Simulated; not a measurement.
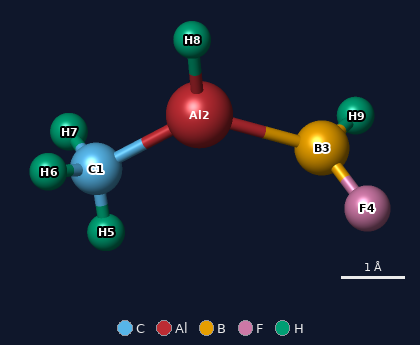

Fig. 1: The structure as given in the input (ball-and-stick view, seen at a tilt; atoms are numbered from 1 in the order of the input). Sticks mark near contacts. Bond lengths as drawn: Al–B 2.16 Å, Al–C 1.96 Å, Al–H 1.60 Å, B–F 1.33 Å, B–H 1.21 Å and C–H 1.09 to 1.10 Å.

## What a change does: single-point calculation on CH5AlBF

System: CH5AlBF, SMILES [CH3][AlH][BH]F.
Method of run 1: RHF-CCSD(T), frozen core/def2-TZVPP.

The geometry comes from this level: PBE0-D4/def2-TZVP. Text and figures count atoms from 1; the logs count them from 0 in places.

## Input, run 1
```yaml
crystal:
  periodic: [false, false, false]
  atoms:
    - {symbol: C, position_ang: [-0.312824, 0.727399, -1.406184]}
    - {symbol: Al, position_ang: [-0.306522, -0.669905, -0.035031]}
    - {symbol: B, position_ang: [0.667215, -0.402468, 1.879175]}
    - {symbol: F, position_ang: [1.943397, -0.741605, 2.048620]}
    - {symbol: H, position_ang: [0.538399, 1.408578, -1.334765]}
    - {symbol: H, position_ang: [-0.337988, 0.308233, -2.415695]}
    - {symbol: H, position_ang: [-1.219099, 1.336274, -1.297892]}
    - {symbol: H, position_ang: [-1.119881, -2.015940, -0.313253]}
    - {symbol: H, position_ang: [0.147303, 0.049434, 2.875026]}
basis:
  gaussian: {orbitals: def2-TZVPP}
correlation: {method: ccsd_t}
```

Command:
```bash
dft run in.yaml --threads 2 --pin off --events-out ev --progress --plain --max-ram 4352MiB
```

Hardware: 2 threads of Arm Neoverse V1, 23 GiB of memory available, shared host.

## Output (run 1)
```
Functional definition: HF
  exchange = exact_x
  correlation = 0
1216 factors; integrals over basis functions are off by at most 1.1e-3 eV
mean field evaluation 1: about -11069.5067 eV, gradient 3.6e1 eV
mean field evaluation 2: about -11069.6068 eV, gradient 3.6e1 eV
mean field evaluation 4: about -11072.7561 eV, gradient 3.5e0 eV
mean field evaluation 8: about -11072.8107 eV, gradient 2.1e-1 eV
mean field evaluation 16: about -11072.8110 eV, gradient 1.5e-6 eV
mean field -11072.81101171 eV, -406.9182992596 hartree, gradient 1.5e-6 eV, S^2 0.000000; 0 other end points of the search recorded, 0 dependent functions left out
8 core orbitals not correlated: weight in the atoms' cores, before any rotation towards them, 1.000 or more for the frozen orbitals, at most 0.000 for the correlated occupied ones
reference -11072.81101171 eV, -406.9182992596 hartree; 11, 11 occupied and 186, 186 virtual orbitals, 1216 factors
second order -16.36671076 eV of doubles, -0.00000000 eV of singles
cycle   1  -16.93325053 eV  change   -5.7e-1 eV  update   9.2e-2
cycle   2  -17.35004174 eV  change   -4.2e-1 eV  update   2.9e-2
cycle   3  -17.45413057 eV  change   -1.0e-1 eV  update   1.6e-2
cycle   4  -17.44499746 eV  change    9.1e-3 eV  update   4.0e-3
cycle   5  -17.44381316 eV  change    1.2e-3 eV  update   1.8e-3
cycle   6  -17.44430684 eV  change   -4.9e-4 eV  update   5.8e-4
cycle   7  -17.44411597 eV  change    1.9e-4 eV  update   2.1e-4
cycle   8  -17.44405880 eV  change    5.7e-5 eV  update   7.8e-5
cycle   9  -17.44409351 eV  change   -3.5e-5 eV  update   3.1e-5
cycle  10  -17.44410008 eV  change   -6.6e-6 eV  update   1.2e-5
perturbative correction -0.56543601 eV, -0.0207793902 hartree
Total energy: -11090.82054781 eV, -407.5801375037 hartree
```

The input of run 2 differs as follows (lines with − go, lines with + come):
```diff
-    - {symbol: C, position_ang: [-0.312824, 0.727399, -1.406184]}
-    - {symbol: Al, position_ang: [-0.306522, -0.669905, -0.035031]}
-    - {symbol: B, position_ang: [0.667215, -0.402468, 1.879175]}
-    - {symbol: F, position_ang: [1.943397, -0.741605, 2.048620]}
-    - {symbol: H, position_ang: [0.538399, 1.408578, -1.334765]}
-    - {symbol: H, position_ang: [-0.337988, 0.308233, -2.415695]}
-    - {symbol: H, position_ang: [-1.219099, 1.336274, -1.297892]}
-    - {symbol: H, position_ang: [-1.119881, -2.015940, -0.313253]}
-    - {symbol: H, position_ang: [0.147303, 0.049434, 2.875026]}
+    - {symbol: C, position_ang: [-0.318137, 0.723722, -1.407284]}
+    - {symbol: Al, position_ang: [-0.317677, -0.660686, -0.023042]}
+    - {symbol: B, position_ang: [0.683935, -0.398838, 1.877299]}
+    - {symbol: F, position_ang: [1.956112, -0.759298, 2.031933]}
+    - {symbol: H, position_ang: [0.494026, 1.446638, -1.302439]}
+    - {symbol: H, position_ang: [-0.268539, 0.290552, -2.410470]}
+    - {symbol: H, position_ang: [-1.259377, 1.285281, -1.358402]}
+    - {symbol: H, position_ang: [-1.155289, -1.995141, -0.284922]}
+    - {symbol: H, position_ang: [0.184947, 0.067771, 2.877327]}
```

How does run 2 compare with run 1?

The energy is the same within 0.01 kcal/mol.

## Output (run 2)
```
Functional definition: HF
  exchange = exact_x
  correlation = 0
1216 factors; integrals over basis functions are off by at most 1.1e-3 eV
mean field evaluation 1: about -11069.5066 eV, gradient 3.6e1 eV
mean field evaluation 2: about -11069.6067 eV, gradient 3.6e1 eV
mean field evaluation 4: about -11072.7563 eV, gradient 3.5e0 eV
mean field evaluation 8: about -11072.8108 eV, gradient 2.1e-1 eV
mean field evaluation 16: about -11072.8111 eV, gradient 1.6e-6 eV
mean field -11072.81109965 eV, -406.9183024912 hartree, gradient 1.6e-6 eV, S^2 0.000000; 0 other end points of the search recorded, 0 dependent functions left out
8 core orbitals not correlated: weight in the atoms' cores, before any rotation towards them, 1.000 or more for the frozen orbitals, at most 0.000 for the correlated occupied ones
reference -11072.81109965 eV, -406.9183024912 hartree; 11, 11 occupied and 186, 186 virtual orbitals, 1216 factors
second order -16.36678815 eV of doubles, -0.00000000 eV of singles
cycle   1  -16.93330360 eV  change   -5.7e-1 eV  update   9.2e-2
cycle   2  -17.35010586 eV  change   -4.2e-1 eV  update   2.9e-2
cycle   3  -17.45420463 eV  change   -1.0e-1 eV  update   1.6e-2
cycle   4  -17.44507741 eV  change    9.1e-3 eV  update   4.0e-3
cycle   5  -17.44389017 eV  change    1.2e-3 eV  update   1.8e-3
cycle   6  -17.44438402 eV  change   -4.9e-4 eV  update   5.8e-4
cycle   7  -17.44419410 eV  change    1.9e-4 eV  update   2.1e-4
cycle   8  -17.44413621 eV  change    5.8e-5 eV  update   7.8e-5
cycle   9  -17.44417104 eV  change   -3.5e-5 eV  update   3.1e-5
cycle  10  -17.44417758 eV  change   -6.5e-6 eV  update   1.2e-5
perturbative correction -0.56547617 eV, -0.0207808660 hartree
Total energy: -11090.82075340 eV, -407.5801450591 hartree
```

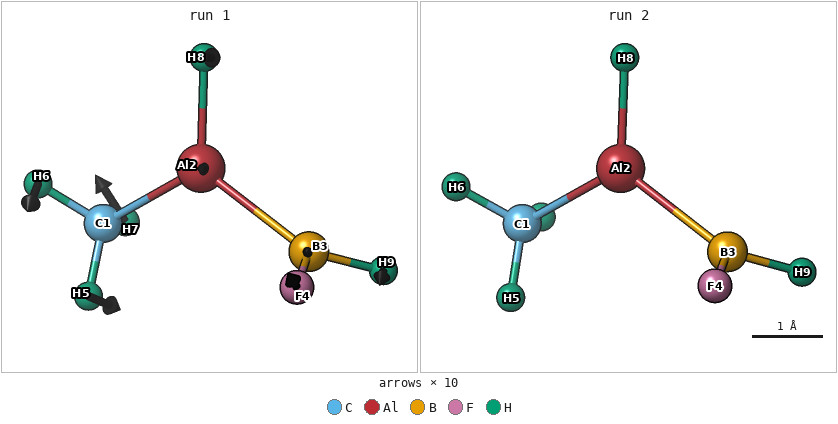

Fig. 2: The two input geometries at one scale (ball-and-stick view, seen at a tilt). The black arrows on the first give the shifts of the atoms after the best rigid fit, magnified 10 times. The atom that moves furthest after the best rigid fit is H7 (0.081 Å). By element the largest moves are H 0.081 Å, F 0.032 Å, Al 0.017 Å, B 0.012 Å, C 0.003 Å.

## The two runs side by side

```csv
quantity,run 1,run 2
outcome,converged,converged
total energy (hartree),−407.580138,−407.580145
wall time (shared host),70 s,67 s
```
